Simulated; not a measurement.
Molecular dynamics, with input and output: AlNH$_{2}$F$_{2}$ (part 1 of 4)

System: AlNH$_{2}$F$_{2}$.
Method: RKS B3LYP-D4/def2-SVP.

It belongs to a series of runs on one base structure; here: dynamics from the start.

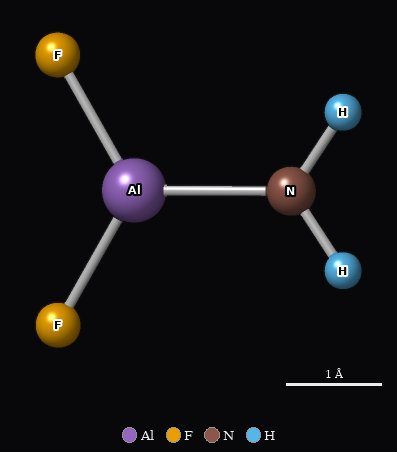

**Figure 1.** The input geometry (ball-and-stick view, seen at a tilt). Sticks mark near contacts. Bond lengths as drawn: Al–F 1.66 Å, Al–N 1.75 Å and H–N 1.01 Å.

Input file:
```yaml
crystal:
  periodic: [false, false, false]
  atoms:
    - { symbol: Al, position_ang: [0.060814, 6.3e-05, -0.034116] }
    - { symbol: F, position_ang: [-0.024422, -0.569113, 1.519233] }
    - { symbol: "N", position_ang: [1.577457, -0.000701, -0.91125] }
    - { symbol: H, position_ang: [2.459671, -0.335508, -0.538697] }
    - { symbol: H, position_ang: [1.694607, 0.332532, -1.862555] }
    - { symbol: F, position_ang: [-1.325528, 0.572726, -0.737614] }
basis:
  gaussian: { orbitals: def2-SVP }
hamiltonian:
  xc: b3lyp
  dispersion: d4
md:
  timestep: 0.5
  n_steps: 150
  ensemble: nvt_langevin
  temperature: 2000.0
  initial_velocities: maxwell_boltzmann
  seed: 614601
  friction: 0.02
  masses: [{ species: H, mass: 3.016 }]
```

Run on 1 thread of AMD EPYC (Zen 3), 24 GiB of memory available, shared host.

Launch command:
```bash
dft run input.yaml --threads 1 --pin off --max-ram 2048MiB --backend cpu --events-out ev --progress --plain --runs-dir out
```

The program's output:
```
Engine: dft, x86_64-unknown-linux-gnu
Functional definition: B3LYP
  parameter a0 = 0.2
  parameter ax = 0.72
  parameter ac = 0.81
  exchange = (1 - a0 - ax)*slater_x + ax*b88_x + a0*exact_x
  correlation = (1 - ac)*vwn_rpa_c + ac*lyp_c
703 factors; integrals over basis functions are off by at most 4.1e-4 eV
mean field evaluation 1: about -13541.3877 eV, gradient 7.4e1 eV
mean field evaluation 2: about -13524.2206 eV, gradient 1.1e2 eV
mean field evaluation 4: about -13551.1642 eV, gradient 7.2e0 eV
mean field evaluation 8: about -13551.2652 eV, gradient 1.0e-2 eV
mean field -13551.26523543 eV, -497.9998120244 hartree, gradient 5.6e-5 eV, S^2 0.000000; 0 other end points of the search recorded, 0 dependent functions left out
the calculation of the forces begins
reference -13551.26546047 eV, -497.9998202948 hartree; 20, 20 occupied and 50, 50 virtual orbitals, 703 factors
md step     0: t =     0.00 fs  T =  1666.7 K  F+E_penalty+E_count = -13551.40395341 eV  E_kin = 1.292600 eV  (24 SCF iters)
these checks for a lower state are left out or cut short: starts, cluster_reference, orbital_swaps, neighbouring_geometries, increment
703 factors; integrals over basis functions are off by at most 4.1e-4 eV
mean field evaluation 16: about -13551.2393 eV, gradient 4.0e-3 eV
mean field -13551.25391883 eV, -497.9993961472 hartree, gradient 5.6e-6 eV, S^2 0.000000; 0 other end points of the search recorded, 0 dependent functions left out
the calculation of the forces begins
reference -13551.25414370 eV, -497.9994044111 hartree; 20, 20 occupied and 50, 50 virtual orbitals, 703 factors
md step     1: t =     0.50 fs  T =  1524.1 K  F+E_penalty+E_count = -13551.39289372 eV  E_kin = 1.181994 eV  (27 SCF iters, 3 dispersion substeps)
[... from here on the SCF iterations and repeated set-up lines of each step are left out, up to the last step ...]
md step     2: t =     1.00 fs  T =  1464.8 K  F+E_penalty+E_count = -13551.36275649 eV  E_kin = 1.136025 eV  (27 SCF iters, 3 dispersion substeps)
md step     3: t =     1.50 fs  T =  1529.3 K  F+E_penalty+E_count = -13551.31351320 eV  E_kin = 1.186035 eV  (27 SCF iters, 3 dispersion substeps)
md step     4: t =     2.00 fs  T =  1554.3 K  F+E_penalty+E_count = -13551.25494970 eV  E_kin = 1.205428 eV  (27 SCF iters, 3 dispersion substeps)
md step     5: t =     2.50 fs  T =  1552.8 K  F+E_penalty+E_count = -13551.20417781 eV  E_kin = 1.204286 eV  (27 SCF iters, 3 dispersion substeps)
md step     6: t =     3.00 fs  T =  1601.7 K  F+E_penalty+E_count = -13551.16706189 eV  E_kin = 1.242232 eV  (27 SCF iters, 3 dispersion substeps)
md step     7: t =     3.50 fs  T =  1663.5 K  F+E_penalty+E_count = -13551.14072506 eV  E_kin = 1.290170 eV  (27 SCF iters, 3 dispersion substeps)
md step     8: t =     4.00 fs  T =  1593.8 K  F+E_penalty+E_count = -13551.12655402 eV  E_kin = 1.236076 eV  (27 SCF iters, 3 dispersion substeps)
md step     9: t =     4.50 fs  T =  1474.3 K  F+E_penalty+E_count = -13551.13362286 eV  E_kin = 1.143395 eV  (27 SCF iters, 3 dispersion substeps)
md step    10: t =     5.00 fs  T =  1492.0 K  F+E_penalty+E_count = -13551.15012502 eV  E_kin = 1.157156 eV  (26 SCF iters, 3 dispersion substeps)
md step    11: t =     5.50 fs  T =  1372.4 K  F+E_penalty+E_count = -13551.16012332 eV  E_kin = 1.064375 eV  (27 SCF iters, 3 dispersion substeps)
md step    12: t =     6.00 fs  T =  1201.9 K  F+E_penalty+E_count = -13551.15829435 eV  E_kin = 0.932177 eV  (27 SCF iters, 3 dispersion substeps)
md step    13: t =     6.50 fs  T =  1360.5 K  F+E_penalty+E_count = -13551.14235134 eV  E_kin = 1.055125 eV  (27 SCF iters, 3 dispersion substeps)
md step    14: t =     7.00 fs  T =  1286.5 K  F+E_penalty+E_count = -13551.10913113 eV  E_kin = 0.997748 eV  (27 SCF iters, 3 dispersion substeps)
md step    15: t =     7.50 fs  T =  1380.9 K  F+E_penalty+E_count = -13551.05666939 eV  E_kin = 1.070960 eV  (27 SCF iters, 3 dispersion substeps)
md step    16: t =     8.00 fs  T =  1353.1 K  F+E_penalty+E_count = -13550.98618635 eV  E_kin = 1.049399 eV  (27 SCF iters, 3 dispersion substeps)
md step    17: t =     8.50 fs  T =  1388.2 K  F+E_penalty+E_count = -13550.90544244 eV  E_kin = 1.076603 eV  (25 SCF iters, 3 dispersion substeps)
md step    18: t =     9.00 fs  T =  1186.3 K  F+E_penalty+E_count = -13550.82529968 eV  E_kin = 0.920023 eV  (27 SCF iters, 3 dispersion substeps)
md step    19: t =     9.50 fs  T =  1301.3 K  F+E_penalty+E_count = -13550.76023670 eV  E_kin = 1.009220 eV  (27 SCF iters, 3 dispersion substeps)
md step    20: t =    10.00 fs  T =  1333.6 K  F+E_penalty+E_count = -13550.71112664 eV  E_kin = 1.034251 eV  (27 SCF iters, 3 dispersion substeps)
md step    21: t =    10.50 fs  T =  1443.0 K  F+E_penalty+E_count = -13550.66786790 eV  E_kin = 1.119129 eV  (27 SCF iters, 3 dispersion substeps)
md step    22: t =    11.00 fs  T =  1445.5 K  F+E_penalty+E_count = -13550.63155071 eV  E_kin = 1.121090 eV  (27 SCF iters, 3 dispersion substeps)
md step    23: t =    11.50 fs  T =  1308.5 K  F+E_penalty+E_count = -13550.60890366 eV  E_kin = 1.014840 eV  (27 SCF iters, 3 dispersion substeps)
md step    24: t =    12.00 fs  T =  1496.9 K  F+E_penalty+E_count = -13550.60395448 eV  E_kin = 1.160910 eV  (27 SCF iters, 3 dispersion substeps)
md step    25: t =    12.50 fs  T =  1494.2 K  F+E_penalty+E_count = -13550.60655878 eV  E_kin = 1.158856 eV  (27 SCF iters, 3 dispersion substeps)
md step    26: t =    13.00 fs  T =  1708.5 K  F+E_penalty+E_count = -13550.62351040 eV  E_kin = 1.325057 eV  (28 SCF iters, 3 dispersion substeps)
md step    27: t =    13.50 fs  T =  1776.9 K  F+E_penalty+E_count = -13550.66252515 eV  E_kin = 1.378099 eV  (27 SCF iters, 3 dispersion substeps)
md step    28: t =    14.00 fs  T =  1865.3 K  F+E_penalty+E_count = -13550.70569716 eV  E_kin = 1.446636 eV  (27 SCF iters, 3 dispersion substeps)
md step    29: t =    14.50 fs  T =  1906.5 K  F+E_penalty+E_count = -13550.74195508 eV  E_kin = 1.478617 eV  (27 SCF iters, 3 dispersion substeps)
md step    30: t =    15.00 fs  T =  1850.7 K  F+E_penalty+E_count = -13550.76400047 eV  E_kin = 1.435341 eV  (27 SCF iters, 3 dispersion substeps)
md step    31: t =    15.50 fs  T =  1970.2 K  F+E_penalty+E_count = -13550.76809499 eV  E_kin = 1.528036 eV  (27 SCF iters, 3 dispersion substeps)
md step    32: t =    16.00 fs  T =  1889.8 K  F+E_penalty+E_count = -13550.75064356 eV  E_kin = 1.465654 eV  (27 SCF iters, 3 dispersion substeps)
md step    33: t =    16.50 fs  T =  1839.5 K  F+E_penalty+E_count = -13550.71195951 eV  E_kin = 1.426665 eV  (27 SCF iters, 3 dispersion substeps)
md step    34: t =    17.00 fs  T =  1830.4 K  F+E_penalty+E_count = -13550.65750482 eV  E_kin = 1.419571 eV  (27 SCF iters, 3 dispersion substeps)
md step    35: t =    17.50 fs  T =  1532.3 K  F+E_penalty+E_count = -13550.59036357 eV  E_kin = 1.188405 eV  (27 SCF iters, 3 dispersion substeps)
md step    36: t =    18.00 fs  T =  1350.5 K  F+E_penalty+E_count = -13550.53085465 eV  E_kin = 1.047363 eV  (28 SCF iters, 3 dispersion substeps)
md step    37: t =    18.50 fs  T =  1328.6 K  F+E_penalty+E_count = -13550.51152295 eV  E_kin = 1.030391 eV  (28 SCF iters, 3 dispersion substeps)
md step    38: t =    19.00 fs  T =  1369.4 K  F+E_penalty+E_count = -13550.53368266 eV  E_kin = 1.062057 eV  (29 SCF iters, 3 dispersion substeps)
md step    39: t =    19.50 fs  T =  1373.0 K  F+E_penalty+E_count = -13550.58031089 eV  E_kin = 1.064870 eV  (29 SCF iters, 3 dispersion substeps)
md step    40: t =    20.00 fs  T =  1604.7 K  F+E_penalty+E_count = -13550.63039706 eV  E_kin = 1.244571 eV  (30 SCF iters, 3 dispersion substeps)
md step    41: t =    20.50 fs  T =  1554.1 K  F+E_penalty+E_count = -13550.66917995 eV  E_kin = 1.205328 eV  (29 SCF iters, 3 dispersion substeps)
md step    42: t =    21.00 fs  T =  1666.7 K  F+E_penalty+E_count = -13550.68516810 eV  E_kin = 1.292603 eV  (29 SCF iters, 3 dispersion substeps)
md step    43: t =    21.50 fs  T =  1593.0 K  F+E_penalty+E_count = -13550.67201614 eV  E_kin = 1.235456 eV  (29 SCF iters, 3 dispersion substeps)
md step    44: t =    22.00 fs  T =  1283.5 K  F+E_penalty+E_count = -13550.62953552 eV  E_kin = 0.995434 eV  (28 SCF iters, 3 dispersion substeps)
md step    45: t =    22.50 fs  T =  1402.9 K  F+E_penalty+E_count = -13550.56170535 eV  E_kin = 1.088034 eV  (29 SCF iters, 3 dispersion substeps)
md step    46: t =    23.00 fs  T =  1463.5 K  F+E_penalty+E_count = -13550.46578602 eV  E_kin = 1.135041 eV  (29 SCF iters, 3 dispersion substeps)
md step    47: t =    23.50 fs  T =  1114.7 K  F+E_penalty+E_count = -13550.34913110 eV  E_kin = 0.864541 eV  (29 SCF iters, 3 dispersion substeps)
md step    48: t =    24.00 fs  T =   888.4 K  F+E_penalty+E_count = -13550.22952264 eV  E_kin = 0.688989 eV  (29 SCF iters, 3 dispersion substeps)
md step    49: t =    24.50 fs  T =   795.9 K  F+E_penalty+E_count = -13550.11909372 eV  E_kin = 0.617300 eV  (30 SCF iters, 3 dispersion substeps)
md step    50: t =    25.00 fs  T =   732.7 K  F+E_penalty+E_count = -13550.02730493 eV  E_kin = 0.568239 eV  (29 SCF iters, 3 dispersion substeps)
md step    51: t =    25.50 fs  T =   794.0 K  F+E_penalty+E_count = -13549.96370216 eV  E_kin = 0.615794 eV  (30 SCF iters, 3 dispersion substeps)
md step    52: t =    26.00 fs  T =   776.7 K  F+E_penalty+E_count = -13549.93559460 eV  E_kin = 0.602361 eV  (30 SCF iters, 3 dispersion substeps)
md step    53: t =    26.50 fs  T =   765.2 K  F+E_penalty+E_count = -13549.94011147 eV  E_kin = 0.593482 eV  (29 SCF iters, 3 dispersion substeps)
md step    54: t =    27.00 fs  T =   680.9 K  F+E_penalty+E_count = -13549.97337140 eV  E_kin = 0.528046 eV  (30 SCF iters, 3 dispersion substeps)
md step    55: t =    27.50 fs  T =   724.6 K  F+E_penalty+E_count = -13550.03379576 eV  E_kin = 0.562005 eV  (30 SCF iters, 3 dispersion substeps)
md step    56: t =    28.00 fs  T =   859.4 K  F+E_penalty+E_count = -13550.11077845 eV  E_kin = 0.666517 eV  (27 SCF iters, 3 dispersion substeps)
md step    57: t =    28.50 fs  T =  1012.3 K  F+E_penalty+E_count = -13550.18405753 eV  E_kin = 0.785065 eV  (29 SCF iters, 3 dispersion substeps)
md step    58: t =    29.00 fs  T =  1191.6 K  F+E_penalty+E_count = -13550.23247927 eV  E_kin = 0.924154 eV  (29 SCF iters, 3 dispersion substeps)
md step    59: t =    29.50 fs  T =  1077.3 K  F+E_penalty+E_count = -13550.24551019 eV  E_kin = 0.835480 eV  (29 SCF iters, 3 dispersion substeps)
md step    60: t =    30.00 fs  T =  1251.8 K  F+E_penalty+E_count = -13550.22452340 eV  E_kin = 0.970841 eV  (29 SCF iters, 3 dispersion substeps)
md step    61: t =    30.50 fs  T =  1247.5 K  F+E_penalty+E_count = -13550.17237146 eV  E_kin = 0.967532 eV  (29 SCF iters, 3 dispersion substeps)
md step    62: t =    31.00 fs  T =  1173.3 K  F+E_penalty+E_count = -13550.08652910 eV  E_kin = 0.909985 eV  (27 SCF iters, 3 dispersion substeps)
md step    63: t =    31.50 fs  T =  1019.1 K  F+E_penalty+E_count = -13549.97631325 eV  E_kin = 0.790379 eV  (27 SCF iters, 3 dispersion substeps)
md step    64: t =    32.00 fs  T =  1128.7 K  F+E_penalty+E_count = -13549.85530173 eV  E_kin = 0.875366 eV  (29 SCF iters, 3 dispersion substeps)
md step    65: t =    32.50 fs  T =  1172.5 K  F+E_penalty+E_count = -13549.73644050 eV  E_kin = 0.909335 eV  (29 SCF iters, 3 dispersion substeps)
md step    66: t =    33.00 fs  T =  1093.9 K  F+E_penalty+E_count = -13549.66588401 eV  E_kin = 0.848374 eV  (30 SCF iters, 3 dispersion substeps)
md step    67: t =    33.50 fs  T =  1123.0 K  F+E_penalty+E_count = -13549.67990016 eV  E_kin = 0.870917 eV  (29 SCF iters, 3 dispersion substeps)
md step    68: t =    34.00 fs  T =  1114.1 K  F+E_penalty+E_count = -13549.75615487 eV  E_kin = 0.864034 eV  (30 SCF iters, 3 dispersion substeps)
md step    69: t =    34.50 fs  T =  1415.0 K  F+E_penalty+E_count = -13549.86492002 eV  E_kin = 1.097453 eV  (30 SCF iters, 3 dispersion substeps)
md step    70: t =    35.00 fs  T =  1486.8 K  F+E_penalty+E_count = -13549.98253491 eV  E_kin = 1.153098 eV  (28 SCF iters, 3 dispersion substeps)
md step    71: t =    35.50 fs  T =  1596.6 K  F+E_penalty+E_count = -13550.08079124 eV  E_kin = 1.238282 eV  (28 SCF iters, 3 dispersion substeps)
md step    72: t =    36.00 fs  T =  1574.1 K  F+E_penalty+E_count = -13550.15191832 eV  E_kin = 1.220837 eV  (28 SCF iters, 3 dispersion substeps)
md step    73: t =    36.50 fs  T =  1479.5 K  F+E_penalty+E_count = -13550.19576525 eV  E_kin = 1.147455 eV  (29 SCF iters, 3 dispersion substeps)
md step    74: t =    37.00 fs  T =  1441.3 K  F+E_penalty+E_count = -13550.21265792 eV  E_kin = 1.117842 eV  (29 SCF iters, 3 dispersion substeps)
md step    75: t =    37.50 fs  T =  1548.1 K  F+E_penalty+E_count = -13550.21053442 eV  E_kin = 1.200683 eV  (28 SCF iters, 3 dispersion substeps)
md step    76: t =    38.00 fs  T =  1734.8 K  F+E_penalty+E_count = -13550.20578981 eV  E_kin = 1.345461 eV  (29 SCF iters, 3 dispersion substeps)
md step    77: t =    38.50 fs  T =  1713.7 K  F+E_penalty+E_count = -13550.21658841 eV  E_kin = 1.329053 eV  (29 SCF iters, 3 dispersion substeps)
md step    78: t =    39.00 fs  T =  1893.0 K  F+E_penalty+E_count = -13550.23680457 eV  E_kin = 1.468137 eV  (29 SCF iters, 3 dispersion substeps)
md step    79: t =    39.50 fs  T =  1870.5 K  F+E_penalty+E_count = -13550.25549540 eV  E_kin = 1.450689 eV  (29 SCF iters, 3 dispersion substeps)
md step    80: t =    40.00 fs  T =  1913.1 K  F+E_penalty+E_count = -13550.26719934 eV  E_kin = 1.483712 eV  (28 SCF iters, 3 dispersion substeps)
md step    81: t =    40.50 fs  T =  1806.6 K  F+E_penalty+E_count = -13550.26180195 eV  E_kin = 1.401155 eV  (29 SCF iters, 3 dispersion substeps)
md step    82: t =    41.00 fs  T =  1566.7 K  F+E_penalty+E_count = -13550.24662363 eV  E_kin = 1.215081 eV  (30 SCF iters, 3 dispersion substeps)
md step    83: t =    41.50 fs  T =  1562.6 K  F+E_penalty+E_count = -13550.23371047 eV  E_kin = 1.211918 eV  (30 SCF iters, 3 dispersion substeps)
md step    84: t =    42.00 fs  T =  1585.4 K  F+E_penalty+E_count = -13550.22561753 eV  E_kin = 1.229582 eV  (29 SCF iters, 3 dispersion substeps)
md step    85: t =    42.50 fs  T =  1547.3 K  F+E_penalty+E_count = -13550.22728247 eV  E_kin = 1.200010 eV  (29 SCF iters, 3 dispersion substeps)
md step    86: t =    43.00 fs  T =  1752.0 K  F+E_penalty+E_count = -13550.25267042 eV  E_kin = 1.358819 eV  (30 SCF iters, 3 dispersion substeps)
md step    87: t =    43.50 fs  T =  1771.2 K  F+E_penalty+E_count = -13550.30803237 eV  E_kin = 1.373667 eV  (29 SCF iters, 3 dispersion substeps)
md step    88: t =    44.00 fs  T =  2045.3 K  F+E_penalty+E_count = -13550.38596039 eV  E_kin = 1.586253 eV  (28 SCF iters, 3 dispersion substeps)
md step    89: t =    44.50 fs  T =  2231.1 K  F+E_penalty+E_count = -13550.46821188 eV  E_kin = 1.730384 eV  (28 SCF iters, 3 dispersion substeps)
md step    90: t =    45.00 fs  T =  2306.6 K  F+E_penalty+E_count = -13550.53407053 eV  E_kin = 1.788888 eV  (28 SCF iters, 3 dispersion substeps)
md step    91: t =    45.50 fs  T =  2196.9 K  F+E_penalty+E_count = -13550.56647379 eV  E_kin = 1.703818 eV  (28 SCF iters, 3 dispersion substeps)
md step    92: t =    46.00 fs  T =  2132.5 K  F+E_penalty+E_count = -13550.56312081 eV  E_kin = 1.653868 eV  (28 SCF iters, 3 dispersion substeps)
md step    93: t =    46.50 fs  T =  1994.0 K  F+E_penalty+E_count = -13550.53379768 eV  E_kin = 1.546442 eV  (28 SCF iters, 3 dispersion substeps)
md step    94: t =    47.00 fs  T =  1790.5 K  F+E_penalty+E_count = -13550.49574146 eV  E_kin = 1.388652 eV  (29 SCF iters, 3 dispersion substeps)
md step    95: t =    47.50 fs  T =  1872.6 K  F+E_penalty+E_count = -13550.46434044 eV  E_kin = 1.452303 eV  (27 SCF iters, 3 dispersion substeps)
md step    96: t =    48.00 fs  T =  1860.0 K  F+E_penalty+E_count = -13550.44519957 eV  E_kin = 1.442553 eV  (28 SCF iters, 3 dispersion substeps)
md step    97: t =    48.50 fs  T =  1832.2 K  F+E_penalty+E_count = -13550.44331945 eV  E_kin = 1.421015 eV  (28 SCF iters, 3 dispersion substeps)
md step    98: t =    49.00 fs  T =  1780.2 K  F+E_penalty+E_count = -13550.46019254 eV  E_kin = 1.380667 eV  (28 SCF iters, 3 dispersion substeps)
md step    99: t =    49.50 fs  T =  1688.9 K  F+E_penalty+E_count = -13550.48324056 eV  E_kin = 1.309853 eV  (27 SCF iters, 3 dispersion substeps)
md step   100: t =    50.00 fs  T =  1776.4 K  F+E_penalty+E_count = -13550.50941067 eV  E_kin = 1.377677 eV  (27 SCF iters, 3 dispersion substeps)
md step   101: t =    50.50 fs  T =  1780.0 K  F+E_penalty+E_count = -13550.53821292 eV  E_kin = 1.380477 eV  (26 SCF iters, 3 dispersion substeps)
md step   102: t =    51.00 fs  T =  1789.1 K  F+E_penalty+E_count = -13550.56424789 eV  E_kin = 1.387523 eV  (27 SCF iters, 3 dispersion substeps)
md step   103: t =    51.50 fs  T =  1930.8 K  F+E_penalty+E_count = -13550.58582021 eV  E_kin = 1.497469 eV  (28 SCF iters, 3 dispersion substeps)
md step   104: t =    52.00 fs  T =  2253.6 K  F+E_penalty+E_count = -13550.60809053 eV  E_kin = 1.747792 eV  (27 SCF iters, 3 dispersion substeps)
md step   105: t =    52.50 fs  T =  2327.0 K  F+E_penalty+E_count = -13550.62322092 eV  E_kin = 1.804691 eV  (27 SCF iters, 3 dispersion substeps)
md step   106: t =    53.00 fs  T =  2440.3 K  F+E_penalty+E_count = -13550.63351445 eV  E_kin = 1.892571 eV  (27 SCF iters, 3 dispersion substeps)
md step   107: t =    53.50 fs  T =  2369.9 K  F+E_penalty+E_count = -13550.64194462 eV  E_kin = 1.838005 eV  (27 SCF iters, 3 dispersion substeps)
md step   108: t =    54.00 fs  T =  2433.7 K  F+E_penalty+E_count = -13550.64667293 eV  E_kin = 1.887444 eV  (27 SCF iters, 3 dispersion substeps)
md step   109: t =    54.50 fs  T =  2553.7 K  F+E_penalty+E_count = -13550.64398426 eV  E_kin = 1.980524 eV  (28 SCF iters, 3 dispersion substeps)
md step   110: t =    55.00 fs  T =  2395.4 K  F+E_penalty+E_count = -13550.63511283 eV  E_kin = 1.857756 eV  (28 SCF iters, 3 dispersion substeps)
md step   111: t =    55.50 fs  T =  2269.7 K  F+E_penalty+E_count = -13550.62342345 eV  E_kin = 1.760252 eV  (29 SCF iters, 3 dispersion substeps)
md step   112: t =    56.00 fs  T =  2120.8 K  F+E_penalty+E_count = -13550.60778105 eV  E_kin = 1.644818 eV  (28 SCF iters, 3 dispersion substeps)
md step   113: t =    56.50 fs  T =  2125.0 K  F+E_penalty+E_count = -13550.59152698 eV  E_kin = 1.648050 eV  (28 SCF iters, 3 dispersion substeps)
md step   114: t =    57.00 fs  T =  1942.0 K  F+E_penalty+E_count = -13550.58079030 eV  E_kin = 1.506152 eV  (27 SCF iters, 3 dispersion substeps)
md step   115: t =    57.50 fs  T =  2108.3 K  F+E_penalty+E_count = -13550.57344630 eV  E_kin = 1.635106 eV  (26 SCF iters, 3 dispersion substeps)
md step   116: t =    58.00 fs  T =  1974.9 K  F+E_penalty+E_count = -13550.57365270 eV  E_kin = 1.531647 eV  (27 SCF iters, 3 dispersion substeps)
md step   117: t =    58.50 fs  T =  2136.9 K  F+E_penalty+E_count = -13550.58911937 eV  E_kin = 1.657316 eV  (27 SCF iters, 3 dispersion substeps)
md step   118: t =    59.00 fs  T =  2100.3 K  F+E_penalty+E_count = -13550.63157147 eV  E_kin = 1.628941 eV  (27 SCF iters, 3 dispersion substeps)
md step   119: t =    59.50 fs  T =  2207.9 K  F+E_penalty+E_count = -13550.70978252 eV  E_kin = 1.712388 eV  (27 SCF iters, 3 dispersion substeps)
md step   120: t =    60.00 fs  T =  2147.4 K  F+E_penalty+E_count = -13550.79629395 eV  E_kin = 1.665400 eV  (27 SCF iters, 3 dispersion substeps)
md step   121: t =    60.50 fs  T =  2206.7 K  F+E_penalty+E_count = -13550.87162785 eV  E_kin = 1.711396 eV  (27 SCF iters, 3 dispersion substeps)
md step   122: t =    61.00 fs  T =  2431.7 K  F+E_penalty+E_count = -13550.92753293 eV  E_kin = 1.885914 eV  (28 SCF iters, 3 dispersion substeps)
md step   123: t =    61.50 fs  T =  2361.1 K  F+E_penalty+E_count = -13550.95420354 eV  E_kin = 1.831169 eV  (28 SCF iters, 3 dispersion substeps)
md step   124: t =    62.00 fs  T =  2395.2 K  F+E_penalty+E_count = -13550.94710530 eV  E_kin = 1.857648 eV  (28 SCF iters, 3 dispersion substeps)
md step   125: t =    62.50 fs  T =  2468.1 K  F+E_penalty+E_count = -13550.90771293 eV  E_kin = 1.914182 eV  (28 SCF iters, 3 dispersion substeps)
md step   126: t =    63.00 fs  T =  2464.8 K  F+E_penalty+E_count = -13550.84258658 eV  E_kin = 1.911585 eV  (28 SCF iters, 3 dispersion substeps)
md step   127: t =    63.50 fs  T =  2271.3 K  F+E_penalty+E_count = -13550.76381897 eV  E_kin = 1.761552 eV  (28 SCF iters, 3 dispersion substeps)
md step   128: t =    64.00 fs  T =  2089.1 K  F+E_penalty+E_count = -13550.68576613 eV  E_kin = 1.620255 eV  (29 SCF iters, 3 dispersion substeps)
md step   129: t =    64.50 fs  T =  2031.6 K  F+E_penalty+E_count = -13550.61729715 eV  E_kin = 1.575629 eV  (29 SCF iters, 3 dispersion substeps)
```

Cost: the B3LYP-D4/def2-SVP dynamics run behind this (6 atoms in its input) took 3.6 min (wall time) on one thread of AMD EPYC 7B13 (Zen 3). The machine was shared, so the time is rough. The program was a development build.
